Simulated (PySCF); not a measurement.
## Run report: C4H4F3NO, NMR shielding calculation

C4H4F3NO, SMILES CO[C@@]1(C(F)(F)F)C=N1, computed with GIAO wB97X-D/pcSseg-1 NMR shielding, non-relativistic, IEF-PCM chloroform (PySCF 2.14.0).

The geometry comes from this level: GFN2-xTB. It belongs to a series of runs on one base structure; here: solvent chloroform; wB97X-D/pcSseg-1; guess vsap. Figures and captions count atoms from 1; the log counts them from 0 in places.

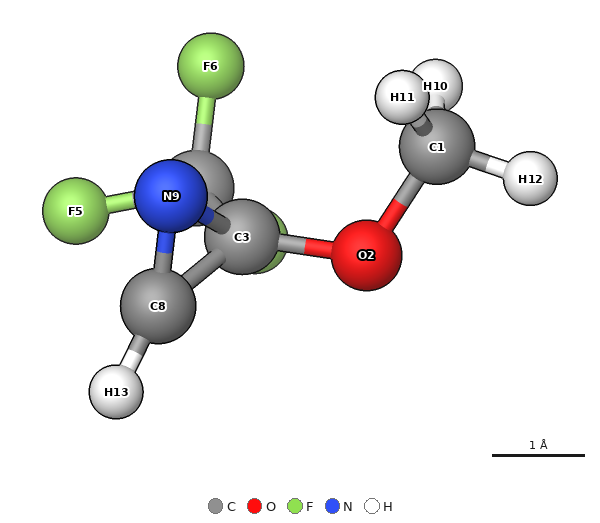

The structure as given in the input (ball-and-stick view, seen at an oblique angle; atoms are numbered from 1 in the order of the input). Bond lengths as drawn: C–C 1.46 to 1.52 Å, C–F 1.34 Å, C–H 1.06 to 1.09 Å, C–N 1.25 to 1.50 Å and C–O 1.37 to 1.43 Å.

Input
```
{"job": {"kind": "nmr", "xc": "wB97X-D", "basis": "pcSseg-1", "solvent": "chloroform", "pop": false, "scf": {"guess": "vsap"}}, "charge": 0, "multiplicity": 1}
C      1.898276     0.021764    -0.056954
O      0.755107    -0.296574    -0.850952
C     -0.429128    -0.336878    -0.162467
C     -1.070381     1.009885     0.143804
F     -2.380694     0.877363     0.401451
F     -0.529215     1.625719     1.205557
F     -0.955725     1.855756    -0.885947
C     -1.274631    -1.519323    -0.231937
N     -0.662623    -1.407229     0.855889
H      1.861202     1.056036     0.292312
H      1.966815    -0.654324     0.798404
H      2.751787    -0.115726    -0.715481
H     -1.935178    -2.115982    -0.811410
```

The first line tells a small driver script what to run in PySCF; the rest is the geometry in Å.

Command:
```bash
OMP_NUM_THREADS=1 python <driver script> task.json out
```

What the program printed
```
final grid: 123336 points
cycle   1  E = -583.2827497572  dE = -3.880e-01  |g| = 1.877e+00  |ddm| = 3.508e+00
cycle   2  E = -583.1882132572  dE =  9.454e-02  |g| = 2.127e+00  |ddm| = 2.916e+00
cycle   3  E = -584.0159047727  dE = -8.277e-01  |g| = 2.536e-01  |ddm| = 1.434e+00
cycle   4  E = -584.0260017720  dE = -1.010e-02  |g| = 1.042e-01  |ddm| = 2.045e-01
cycle   5  E = -584.0278673397  dE = -1.866e-03  |g| = 3.571e-02  |ddm| = 7.959e-02
cycle   6  E = -584.0281366951  dE = -2.694e-04  |g| = 6.211e-03  |ddm| = 2.423e-02
cycle   7  E = -584.0281474145  dE = -1.072e-05  |g| = 2.356e-03  |ddm| = 8.925e-03
cycle   8  E = -584.0281492466  dE = -1.832e-06  |g| = 6.133e-04  |ddm| = 3.964e-03
cycle   9  E = -584.0281494059  dE = -1.593e-07  |g| = 3.122e-04  |ddm| = 1.182e-03
cycle  10  E = -584.0281494380  dE = -3.212e-08  |g| = 9.270e-05  |ddm| = 4.033e-04
cycle  11  E = -584.0281494428  dE = -4.829e-09  |g| = 4.535e-05  |ddm| = 1.963e-04
cycle  12  E = -584.0281494435  dE = -6.794e-10  |g| = 1.834e-05  |ddm| = 5.223e-05
converged SCF energy = -584.0281494435

GIAO shielding tensors (ppm)
atom      isotropic    diamagn.    paramagn.     s11        s22        s33       span
  0 C      130.409     246.038    -115.629    100.072    108.383    182.774     82.703
  1 O      296.949     397.772    -100.823    232.287    291.809    366.750    134.463
  2 C      124.180     244.187    -120.007     58.759     86.991    226.789    168.030
  3 C       53.917     241.602    -187.686     46.403     54.210     61.136     14.733
  4 F      256.390     472.220    -215.830    179.572    252.514    337.085    157.513
  5 F      257.243     474.911    -217.668    176.407    249.897    345.426    169.019
  6 F      264.225     473.234    -209.009    172.383    274.248    346.045    173.662
  7 C        5.326     256.985    -251.660   -163.249     28.261    150.966    314.215
  8 N      -80.748     326.425    -407.173   -400.400   -126.623    284.779    685.179
  9 H       27.880      30.095      -2.215     23.554     27.162     32.924      9.370
 10 H       27.956      29.922      -1.966     24.105     26.068     33.695      9.590
 11 H       28.075      28.548      -0.473     23.863     25.622     34.740     10.877
 12 H       21.075      30.527      -9.452     16.670     23.074     23.482      6.813
```

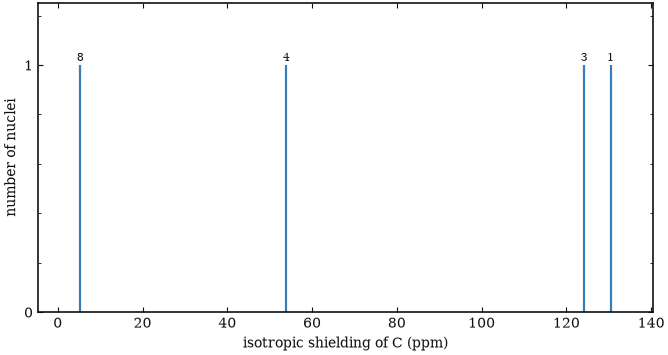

Isotropic shieldings of the carbon nuclei in this fixed geometry, labelled by atom number; shielding grows to the right, so chemical shift grows to the left. The least shielded is C8 (5.3 ppm), the most shielded C1 (130.4 ppm).

Results in brief

```csv
quantity,value
outcome,converged
total energy,−584.028149 hartree
HOMO,−10.12 eV
LUMO,0.79 eV
dipole moment,2.27 D
"isotropic shielding, C",5.3 to 130.4 ppm
"isotropic shielding, O",296.9 ppm
"isotropic shielding, F",256.4 to 264.2 ppm
"isotropic shielding, N",−80.7 ppm
"isotropic shielding, H",21.1 to 28.1 ppm
hardware,"1 CPU thread, shared host"
wall time,32 s
peak memory,0.98 GiB
```

Remarks

Settings chosen away from the usual ones: solvent chloroform; wB97X-D/pcSseg-1; guess vsap.
